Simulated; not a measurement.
## AlN (honeycomb monolayer): converging the G0W0 gap

Aim: see how the G0W0 gap of AlN (honeycomb monolayer) on PBE moves with empty bands and screening cutoff, and what each rung costs.

Calculated with an electronic-structure code; G0W0 on PBE, plane waves, PAW; PAW set soft_1.

## Step 1: Starting point

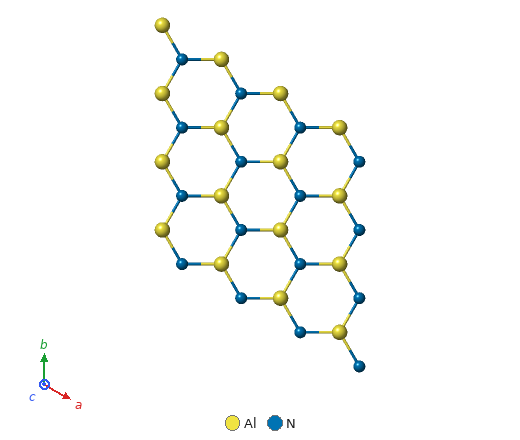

The starting structure, seen from above (aluminium yellow, nitrogen blue). 4×4×1 cells are drawn.

The cell holds 2 atoms: 1 Al and 1 N. Cell: a = 3.126 Å, b = 3.126 Å, c = 23.200 Å, α = 90.0°, β = 90.0°, γ = 120.0°. Vacuum lies along c.

The structure was relaxed with PBE. The runs that relaxed it are not among those shown. The Coulomb interaction is cut off across the vacuum.

## Step 2: 62 empty bands, screening to 27 eV

Now the one-shot GW correction: screening in the RPA, then the self-energy of the levels asked for. This step takes PAW set soft_1 files.

input.yaml reads:

```yaml
crystal:
  lattice:
    - [3.1264613863, 0.0, 0.0]
    - [-1.5632306931, 2.7075949845, 0.0]
    - [0.0, 0.0, 23.2]
  atoms:
    - { symbol: Al, position: [0.3333333333, 0.6666666667, 0.5000000517] }
    - { symbol: "N", position: [0.6666666667, 0.3333333333, 0.4999999483] }
  periodic: [true, true, false]
kpoints:
  mp_grid: { grid: [6, 6, 1] }
hamiltonian:
  xc: pbe
  pseudopotentials: { kind: paw, paw: { folder: soft_1 } }
scf:
  occupations: { method: fixed }
gw:
  n_empty_bands: 62
  ecut_chi: 27.0
  qp_bands: [v2, c2]
  qp_kpoints: band_edges
  screening: { model: contour_deformation }
```

On the command line:

```sh
> dft run input.yaml --threads 4 --pin off --max-ram 17510MiB --backend cpu --events-out ev --progress --plain --runs-dir out
```

Numbers of over 12 decimals in the logs are rounded to 6 here.

The program printed:

```text
Warning: the atoms were moved onto the symmetric positions of the space group found under crystal.symmetry.tolerance 1.0e-5 (fractional; no operation is sought that the atoms, as they stand in a round, miss by more than twice it, and no atom is moved by as much as it), and the run uses the moved positions. Before a round's move an operation carried an atom to 2.40e-6 Å from where it should land, the largest such dist [...]
Engine: dft, aarch64-unknown-linux-gnu
Pseudopotentials: kind: paw
Pseudopotential: Al, paw, valence charge 3, recommended cutoff 420 eV (normal), soft_1/Al.paw
Pseudopotential: N, paw, valence charge 5, recommended cutoff 420 eV (normal), soft_1/N.paw
Functional definition: PBE
  parameter kappa = 0.804
  parameter beta = 0.066725
  exchange = pbe_x(kappa = kappa, mu = beta*pi^2/3)
  correlation = pbe_c(beta = beta)
Crystal: 2 atoms, lattice volume = 196.392 Å³
Basis set: ecut = 420 eV, 3809 PW (Γ)
Bands: 8, of which v1, the nominal top of the filled ones, is band 4 counted from 1 (3 counted from 0)
Symmetry: 12 space group operations
Space group: P-6m2 (ITA 187), of the structure as read, at distance tolerance 5.8e-5 Å
k-points: 7 of 36 (time reversal used)
Non-local potential: Al, projectors of the file, l = 0: 2, l = 1: 2, l = 2: 1
Non-local potential: N, projectors of the file, l = 0: 2, l = 1: 2, l = 2: 1
PAW form: soft (Blöchl's): semilocal exchange-correlation on the pseudo side does not see the compensation charge
PAW one-centre angular grid: Al, 110 points (default); XC on 64 Gauss nodes
PAW one-centre angular grid: N, 110 points (default); XC on 64 Gauss nodes
Initial density: superposition of atomic densities (neutral atoms: chi_scale 0, normalization atom)
Initial wavefunctions: pseudopotential atomic-orbital guess
Functional: x = pbe(κ = 0.804, μ = 0.219515), c = pbe(β = 0.066725)
SCF iter   1: F=—  HF=-927.117952 eV  |F-HF|=—  |Δ(HF+E_count)|=         —  Δρ=6.85e-2  dr2=1.28e1  ethr=3.10e-3  ⟨swp⟩=6.3  Hψ=454  notcnv=0  defer=14
preconditioner: auto → none  [insulator: Δε(μ)=6.060 eV  Ē_g=15.210 eV  n_scr=10 (ndim 8)  ℏωp=7.5 eV  f_vac=0.744  ε∞_Penn≈1.2]
SCF iter   2: F=—  HF=-924.217790 eV  |F-HF|=—  |Δ(HF+E_count)|=    2.90e0  Δρ=4.83e-2  dr2=3.55e0  ethr=3.10e-3  ⟨swp⟩=5.3  Hψ=251  notcnv=0  defer=14
SCF iter   3: F=—  HF=-923.280515 eV  |F-HF|=—  |Δ(HF+E_count)|=   9.37e-1  Δρ=1.06e-2  dr2=1.63e-1  ethr=3.10e-3  ⟨swp⟩=3.7  Hψ=175  notcnv=0  defer=13
SCF iter   4: F=—  HF=-923.250013 eV  |F-HF|=—  |Δ(HF+E_count)|=   3.05e-2  Δρ=3.09e-3  dr2=3.32e-2  ethr=2.04e-3  ⟨swp⟩=3.4  Hψ=121  notcnv=0  defer=14
SCF iter   5: F=—  HF=-923.240768 eV  |F-HF|=—  |Δ(HF+E_count)|=   9.25e-3  Δρ=1.16e-3  dr2=4.60e-3  ethr=4.15e-4  ⟨swp⟩=2.4  Hψ=114  notcnv=0  defer=14
SCF iter   6: F=—  HF=-923.239349 eV  |F-HF|=—  |Δ(HF+E_count)|=   1.42e-3  Δρ=1.55e-4  dr2=7.26e-5  ethr=5.75e-5  ⟨swp⟩=2.9  Hψ=99  notcnv=0  defer=14
SCF iter   7: F=—  HF=-923.239324 eV  |F-HF|=—  |Δ(HF+E_count)|=   2.55e-5  Δρ=5.62e-5  dr2=1.09e-5  ethr=9.08e-7  ⟨swp⟩=2.6  Hψ=96  notcnv=0  defer=14
SCF iter   8: F=-923.239321 eV  HF=-923.239321 eV  |F-HF|=5.42e-9  |Δ(HF+E_count)|=   3.07e-6  Δρ=3.90e-6  dr2=1.62e-8  ethr=1.25e-9  ⟨swp⟩=10.0  Hψ=550  notcnv=0
SCF 1 converged in 8 iterations: F = -923.239321 eV  dr2 = 1.62e-8
  greatest PAW one-centre occupation: 0.791 electrons in one spin orbital (limit 2), on the N atom at site 1 (counted from 0), in its partial waves of l = 0
NSCF: frozen V_eff on 7 k-points
G₀W₀ screening: q 1/7
[... further progress lines ...]
SCF converged after 8 iterations
Free energy (F): -923.239321 eV
Harris-Foulkes:  -923.239321 eV  (|F-HF|=5.42e-9)
Internal energy: -923.239321 eV  (E = F + TS)
E sigma→0 (E₀):  -923.239321 eV
Fermi energy:    -5.316670 eV
--- Per-component energies (eV) ---
  E_band       = -80.271840
  E_kinetic    = 153.006398
  E_local      = -3797.052273  (includes V_loc(G=0)·N_el)
  E_nonlocal   = 45.114379
  E_hartree    = 1823.631084
  E_xc         = -97.290053
  E_vxc        = -104.497709  (∫ρ·V_xc dr)
  E_paw        = -597.889406  (= ΣΔE_a)
  E_vpaw       = -24.109867  (= ΣTr[D̂ρ^β])
  E_aug_tail   = 0.000868  (compensation charges beyond the density's cutoff)
  E_ewald      = 1547.239682
  E_smearing   = -0.000000  (= −TS)
  E_closure    = -0.000000  (closes the sum)
  Σ components = -923.239321   (vs F -923.239321, Δ=0.00e0)
--- Band table (eV; the first three rows and the last of 7) ---
  k-point 0: bands = ["-18.9865", "-7.5677", "-6.0296", "-6.0296", "-2.4120", "-0.4454 (-0.4513°)", "0.1764", "0.6966"]
  k-point 1: bands = ["-18.7000", "-7.2929", "-7.1969", "-6.2317", "-1.5537", "-0.0202 (-0.0229°)", "0.8012", "1.1737"]
  k-point 2: bands = ["-18.0247", "-9.2360", "-6.5963", "-6.2598", "0.0006", "0.4682 (0.4683°)", "2.3127", "2.4462"]
  k-point 6: bands = ["-17.4179", "-9.1429", "-8.9131", "-5.3167", "0.7142", "2.7684", "2.9803", "3.8259"]
  ° read free of the cell's end (the report's vacuum.weakly_bound_levels)
--- G₀W₀: contour deformation, 5 samples at zero and on the imaginary axis and 3 off it, 36 q-points, 62 empty bands' worth ---
  eigenvalues of the whole cell's RPA ε∞ on this k-mesh (on a slab, of 1 + 4πα/V) = 1.1068, 1.4741, 1.4741; static W/v taken at q = 0 is 0.790638
  gw.qp_kpoints: band_edges: 7 of 7 stored k-points solved, in 1 pass; an edge of the gap read off the rows below is read off those points alone
    ik  band        ε_KS         Σx   Σc(E_QP)       V_xc       Z   E_QP_lin       E_QP  E_QP is
     0     3     -6.0296   -22.1244     3.3715   -17.8002  0.7839    -6.9987    -6.9823  root
     0     4     -6.0296   -22.1244     3.3715   -17.8002  0.7839    -6.9987    -6.9823  root
     0     5     -2.4120    -4.3267    -2.2153    -7.6041  0.8573    -1.3355    -1.3498  root
     0     6     -0.4454    -1.6764    -1.0231    -3.3456  0.9075     0.2049     0.2007  root
     1     3     -7.1969   -17.2770     3.0906   -12.7860  0.7642    -8.6507    -8.5972  root
     1     4     -6.2317   -22.0592     3.4193   -17.6554  0.7816    -7.2342    -7.2161  root
     1     5     -1.5537    -4.1347    -2.0874    -7.3213  0.8558    -0.4381    -0.4546  root
     1     6     -0.0202    -2.2545    -1.2343    -4.2989  0.8916     0.7982     0.7899  root
     2     3     -6.5963   -21.9797     3.5169   -17.4286  0.7774    -7.6515    -7.6304  root
     2     4     -6.2598   -18.0823     2.9359   -13.9117  0.7756    -7.5283    -7.4945  root
     2     5      0.0006    -4.0082    -2.4327    -7.6961  0.8431     1.2828     1.2557  root
     2     6      0.4682    -4.4451    -2.3125    -8.1393  0.8353     1.8832     1.8499  root
     3     3     -6.7623   -21.9542     3.5637   -17.3377  0.7755    -7.8375    -7.8152  root
     3     4     -5.6082   -19.1307     2.9429   -15.1124  0.7805    -6.7063    -6.6836  root
     3     5      0.0032    -3.7091    -2.6890    -7.7265  0.8359     1.3614     1.3315  root
     3     6      0.8228    -5.2113    -3.0409    -9.8530  0.8276     2.4725     2.4236  root
     4     3     -6.8447   -21.6373     3.5137   -17.0543  0.7745    -7.9376    -7.9140  root
     4     4     -6.5336   -17.7777     2.9654   -13.5214  0.7727    -7.8637    -7.8245  root
     4     5     -0.3198    -3.6892    -2.1945    -7.0326  0.8501     0.8505     0.8291  root
     4     6      0.5110    -3.9302    -1.9507    -7.1200  0.8489     1.7785     1.7502  root
     5     3     -7.5590   -21.2230     3.6473   -16.4308  0.7650    -8.7345    -8.7039  root
     5     4     -5.6521   -18.9549     2.9159   -14.9487  0.7806    -6.7659    -6.7424  root
     5     5      0.4015    -4.1352    -2.7072    -8.2422  0.8293     1.8365     1.8013  root
     5     6      1.4340    -4.4458    -2.7875    -8.6577  0.8213     2.9055     2.8583  root
     6     3     -8.9131   -20.3370     3.9992   -15.0780  0.7403   -10.2259   -10.1729  root
     6     4     -5.3167   -19.5489     2.9264   -15.6268  0.7827    -6.3308    -6.3123  root
     6     5      0.7142    -3.9205    -2.9957    -8.3349  0.8219     2.1718     2.1329  root
     6     6      2.7684    -5.2378    -3.4132   -10.2377  0.7774     4.4497     4.3552  root
```

Run time: 5.3 s. Hardware: 4 threads of Arm Neoverse V1, shared host; peak memory 0.49 GiB; 19 s of CPU time.

This step gave:

- bands summed: 66
- plane waves in the screening matrix: 73
- q-points in the mesh: 36
- G0W0 gap on the mesh: 4.962 eV
- k of the valence top: 0.3333, 0.3333, 0
- k of the conduction bottom: 0, 0, 0
- starting gap on the mesh: 2.905 eV
- Z at the valence top: 0.7827
- Z at the conduction bottom: 0.8573
- least direct G0W0 gap on the computed points: 5.632 eV

The gap on the mesh goes from 2.90 eV to 4.96 eV, a correction of +2.06 eV. Between the two edge states, bare exchange in place of the xc potential would open the gap by 7.20 eV, and correlation takes back 5.14 eV.

## Step 3: 176 empty bands, screening to 54 eV

Bands and screening cutoff are moved together, since each hides the error of the other.

input.yaml: that of step 2 with these lines changed.

```diff
@@ -17,4 +17,4 @@
 gw:
-  n_empty_bands: 62
-  ecut_chi: 27.0
+  n_empty_bands: 176
+  ecut_chi: 54.0
   qp_bands: [v2, c2]
```

The program printed:

```text
[...]
Crystal: 2 atoms, lattice volume = 196.392 Å³
Basis set: ecut = 420 eV, 3809 PW (Γ)
Bands: 8, of which v1, the nominal top of the filled ones, is band 4 counted from 1 (3 counted from 0)
Symmetry: 12 space group operations
[...]
k-points: 7 of 36 (time reversal used)
[...]
SCF iter   1: F=—  HF=-927.117952 eV  |F-HF|=—  |Δ(HF+E_count)|=         —  Δρ=6.85e-2  dr2=1.28e1  ethr=3.10e-3  ⟨swp⟩=6.3  Hψ=454  notcnv=0  defer=14
[...]
SCF iter   8: F=-923.239321 eV  HF=-923.239321 eV  |F-HF|=5.42e-9  |Δ(HF+E_count)|=   3.07e-6  Δρ=3.90e-6  dr2=1.62e-8  ethr=1.25e-9  ⟨swp⟩=10.0  Hψ=550  notcnv=0
SCF 1 converged in 8 iterations: F = -923.239321 eV  dr2 = 1.62e-8
[...]
NSCF: frozen V_eff on 7 k-points
G₀W₀ screening: q 1/7
[... further progress lines ...]
SCF converged after 8 iterations
Free energy (F): -923.239321 eV
[...]
Internal energy: -923.239321 eV  (E = F + TS)
E sigma→0 (E₀):  -923.239321 eV
Fermi energy:    -5.316670 eV
[...]
--- Band table (eV; the first three rows and the last of 7) ---
[...]
° read free of the cell's end (the report's vacuum.weakly_bound_levels)
[...]
0     3     -6.0296   -22.1244     3.2954   -17.8002  0.7722    -7.0771    -7.0583  root
     0     4     -6.0296   -22.1244     3.2954   -17.8002  0.7722    -7.0771    -7.0583  root
     0     5     -2.4120    -4.3267    -2.2696    -7.6041  0.8532    -1.3915    -1.4041  root
     0     6     -0.4454    -1.6764    -1.0543    -3.3456  0.9054     0.1732     0.1695  root
     1     3     -7.1969   -17.2770     2.9631   -12.7860  0.7576    -8.7890    -8.7247  root
     1     4     -6.2317   -22.0592     3.3286   -17.6554  0.7706    -7.3280    -7.3068  root
     1     5     -1.5537    -4.1347    -2.1562    -7.3213  0.8516    -0.5092    -0.5233  root
     1     6     -0.0202    -2.2545    -1.2824    -4.2989  0.8886     0.7489     0.7418  root
[...]
6     3     -8.9131   -20.3370     3.8236   -15.0780  0.7371   -10.4173   -10.3485  root
     6     4     -5.3167   -19.5489     2.7534   -15.6268  0.7713    -6.5109    -6.4854  root
     6     5      0.7142    -3.9205    -3.2046    -8.3349  0.8158     1.9515     1.9240  root
     6     6      2.7684    -5.2378    -3.6060   -10.2377  0.7668     4.2355     4.1623  root
```

The job ended after 20 s (4 threads; peak memory 1 GiB; 74 s of CPU time).

This step gave:

| Item | Value |
| --- | --- |
| bands summed | 180 |
| plane waves in the screening matrix | 153 |
| q-points in the mesh | 36 |
| G0W0 gap on the mesh | 5.081 eV |
| k of the valence top | 0.3333, 0.3333, 0 |
| k of the conduction bottom | 0, 0, 0 |
| starting gap on the mesh | 2.905 eV |
| Z at the valence top | 0.7713 |
| Z at the conduction bottom | 0.8532 |
| least direct G0W0 gap on the computed points | 5.654 eV |

Against the run with 6×6×1 mesh, 62 empty bands, screening to 27 eV, PAW set soft_1 files, the gap moves by +0.12 eV.

## Step 4: 380 empty bands, screening to 90 eV

input.yaml: that of step 3 with these lines changed.

```diff
@@ -16,5 +16,6 @@
   occupations: { method: fixed }
+  convergence: { dr2_threshold: 1.0e-10 }
 gw:
-  n_empty_bands: 176
-  ecut_chi: 54.0
+  n_empty_bands: 380
+  ecut_chi: 90.0
   qp_bands: [v2, c2]
```

The program printed:

```text
[...]
Crystal: 2 atoms, lattice volume = 196.392 Å³
Basis set: ecut = 420 eV, 3809 PW (Γ)
Bands: 8, of which v1, the nominal top of the filled ones, is band 4 counted from 1 (3 counted from 0)
Symmetry: 12 space group operations
[...]
k-points: 7 of 36 (time reversal used)
[...]
1     6     -0.0202    -2.2548    -1.3384    -4.2994  0.8884     0.6918     0.6860  root
[...]
6     3     -8.9134   -20.3371     3.6420   -15.0780  0.7356   -10.6189   -10.5304  root
     6     4     -5.3169   -19.5490     2.5252   -15.6268  0.7658    -6.7514    -6.7138  root
     6     5      0.7140    -3.9205    -3.2701    -8.3349  0.8164     1.8821     1.8582  root
     6     6      2.7682    -5.2379    -3.7217   -10.2378  0.7666     4.1065     4.0465  root
[key lines of the parts left out:]
SCF converged after 10 iterations
Free energy (F): -923.239321 eV
Fermi energy:    -5.316924 eV
```

Wall time 91 s (4 threads); peak memory 2.5 GiB; 5.8 min of CPU time.

Numbers from this step:

```
bands summed                                 : 384
plane waves in the screening matrix          : 413
G0W0 gap on the mesh                         : 5.309 eV
k of the valence top                         : 0.3333, 0.3333, 0
k of the conduction bottom                   : 0, 0, 0
starting gap on the mesh                     : 2.905 eV
least direct G0W0 gap on the computed points : 5.954 eV
```

Against the run with 6×6×1 mesh, 176 empty bands, screening to 54 eV, PAW set soft_1 files, the gap moves by +0.23 eV.

## Step 5: 699 empty bands, screening to 135 eV

input.yaml: that of step 4 with these lines changed.

```diff
@@ -16,6 +16,5 @@
   occupations: { method: fixed }
-  convergence: { dr2_threshold: 1.0e-10 }
 gw:
-  n_empty_bands: 380
-  ecut_chi: 90.0
+  n_empty_bands: 699
+  ecut_chi: 135.0
   qp_bands: [v2, c2]
```

The program printed:

```text
[...]
Crystal: 2 atoms, lattice volume = 196.392 Å³
Basis set: ecut = 420 eV, 3809 PW (Γ)
Bands: 8, of which v1, the nominal top of the filled ones, is band 4 counted from 1 (3 counted from 0)
Symmetry: 12 space group operations
[...]
k-points: 7 of 36 (time reversal used)
[...]
5     6      1.4340    -4.4458    -3.0725    -8.6577  0.8148     2.6007     2.5733  root
     6     3     -8.9131   -20.3370     3.5113   -15.0780  0.7339   -10.7664   -10.6608  root ?
     6     4     -5.3167   -19.5489     2.3545   -15.6268  0.7624    -6.9335    -6.8843  root
     6     5      0.7142    -3.9205    -3.2970    -8.3349  0.8168     1.8541     1.8315  root
     6     6      2.7684    -5.2378    -3.7960   -10.2377  0.7662     4.0228     3.9723  root
[key lines of the parts left out:]
SCF converged after 8 iterations
Free energy (F): -923.239321 eV
Fermi energy:    -5.316670 eV
```

Elapsed: 5.8 min, on 4 threads; peak memory 5.7 GiB.

This step gave:

| Quantity | Value |
| --- | --- |
| bands summed | 703 |
| plane waves in the screening matrix | 649 |
| G0W0 gap on the mesh | 5.448 eV |
| k of the valence top | 0.3333, 0.3333, 0 |
| k of the conduction bottom | 0, 0, 0 |
| starting gap on the mesh | 2.905 eV |
| least direct G0W0 gap on the computed points | 6.134 eV |

Against the run with 6×6×1 mesh, 380 empty bands, screening to 90 eV, PAW set soft_1 files, the gap moves by +0.14 eV.

(Continued in part 2 of 2.)

[Paths, hosts, dates, memory and timing lines, banners, echoed tables and standing remarks are left out of the program output.]

[Logs are printed without paths, hosts, clocks, repeated set-up lines and the standing remarks that a program may print on its own settings, such as how far it seeks lower states.]

[Runs of the session that timed out or met a known fault of the program may be left out.]

[Cells called generated may have been cut or substituted from an entry of the Crystallography Open Database or the Materials Project.]

[Hosts, paths, dates, database ids (printed as entryN), source tags and the programs' standing remarks are cut or masked in the printed files.]
